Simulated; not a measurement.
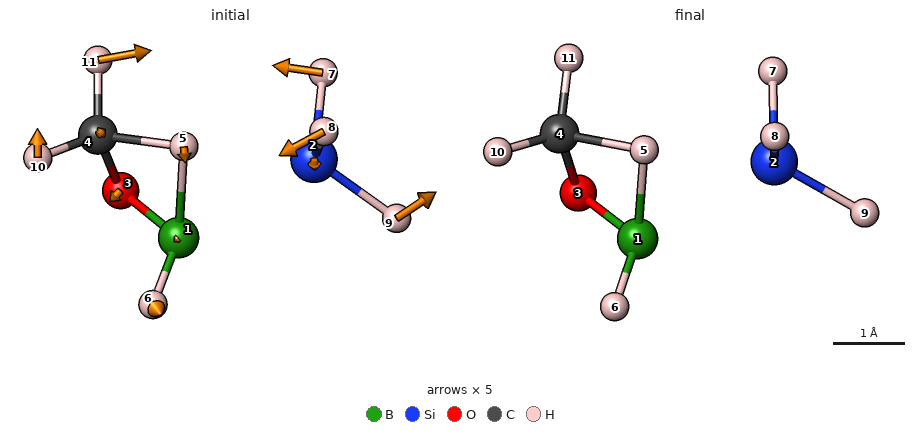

The structure of CH$_{7}$BOSi before (left) and after (right) a constrained relaxation, at one scale. The orange arrows give the displacements, 5 times their true length.

The picture is a ball-and-stick view, seen face on.

The reaction that was planned forms Si2–H5, B1–C4 and breaks B1–Si2, C4–H5 (atoms numbered from 1 in input order).

All numbers below come from an electronic-structure code, RKS PBE0-D4/def2-SVP.

Input file:
```yaml
crystal:
  periodic: [false, false, false]
  atoms:
    - {symbol: B, position_ang: [-0.977700, -0.519300, -0.251800]}
    - {symbol: Si, position_ang: [1.254500, -0.942500, -0.260500]}
    - {symbol: O, position_ang: [-1.335200, 0.667500, -0.912200]}
    - {symbol: C, position_ang: [-0.858900, 1.270200, 0.233600]}
    - {symbol: H, position_ang: [0.065800, 0.273700, 0.544400]}
    - {symbol: H, position_ang: [-1.741800, -1.130400, 0.397100]}
    - {symbol: H, position_ang: [1.986400, 0.063200, -1.032200]}
    - {symbol: H, position_ang: [1.882200, -0.988300, 1.073400]}
    - {symbol: H, position_ang: [1.534400, -2.254700, -0.841000]}
    - {symbol: H, position_ang: [-1.585600, 1.435400, 1.023600]}
    - {symbol: H, position_ang: [-0.224000, 2.125300, 0.025700]}
basis:
  gaussian: {orbitals: def2-SVP}
hamiltonian: {xc: pbe0, dispersion: d4}
relax: {f_tol: 0.08, max_steps: 120, escape_saddle: false, constraints: [{distance: [1, 4]}, {distance: [0, 3]}, {distance: [0, 1]}, {distance: [3, 4]}]}
```

What changed between the two?

The largest move after the best rigid fit is that of H11, 0.16 Å. By element the largest moves are H 0.16 Å, O 0.05 Å, Si 0.04 Å, C 0.03 Å, B 0.02 Å. Among the contacts that change: B1–H6 1.174 → 1.210 Å, Si2–H7 1.464 → 1.498 Å, B1–H5 1.534 → 1.503 Å, Si2–H8 1.475 → 1.502 Å. Bond angles that change, for instance: H5–C4–H11 102.6° → 98.9°, H8–Si2–H9 104.5° → 107.0°. The optimiser took 5 steps.

The PBE0-D4/def2-SVP run behind this (11 atoms in its input) needed 4.4 s on 4 threads (processor not recorded). The program was a development build.
